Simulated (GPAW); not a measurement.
# Charge redistribution in CsHgCl₃

CsHgCl₃ (space group Pm3̄m, No. 221); a = 5.407 Å. Plotted is the density by PBE in GPAW (a 450 eV cutoff and 4 × 4 × 4 k-points) minus the superposed densities of free spherical atoms, in a plane that holds the shortest Hg–Cl distance. The geometry is the one relaxed with PBE. Red marks more electrons than in the free atoms, blue fewer; grey discs hide the 0.65 Å about each nucleus in or near the plane.

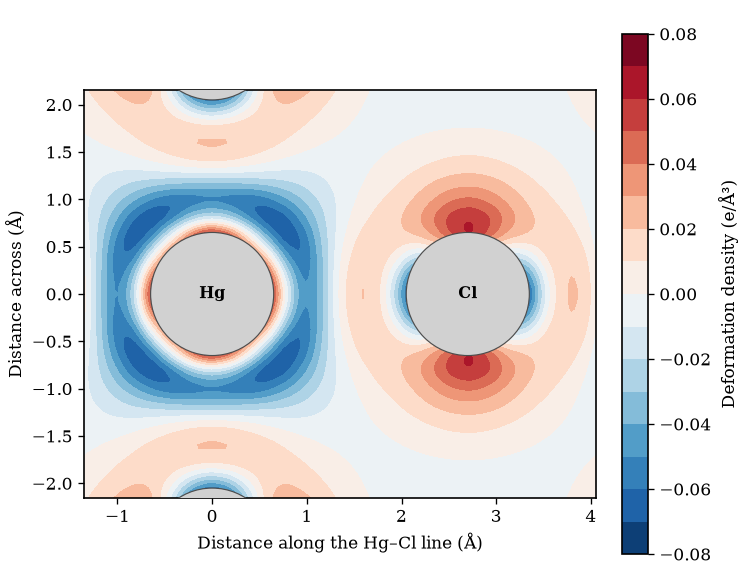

Hg and Cl are 2.70 Å apart. Halfway between them the deformation density is 0.006 e/Å³. Counted over the region closer to an atom than to any other, the charges are Cl −0.23 e, Cs +0.15 e and Hg +0.52 e (positive where electrons were lost). The run says nothing on whether this crystal structure is the stable one.

Unless a measurement is named, the values are calculated.

Cost of the run (GPAW, SCF and density, PBE, CsHgCl3, 5 atoms, k-mesh 4×4×4, cutoff 450 eV): 8.3 s of wall time on 4 MPI ranks of Intel Xeon Platinum 8488C (Sapphire Rapids), shared host.
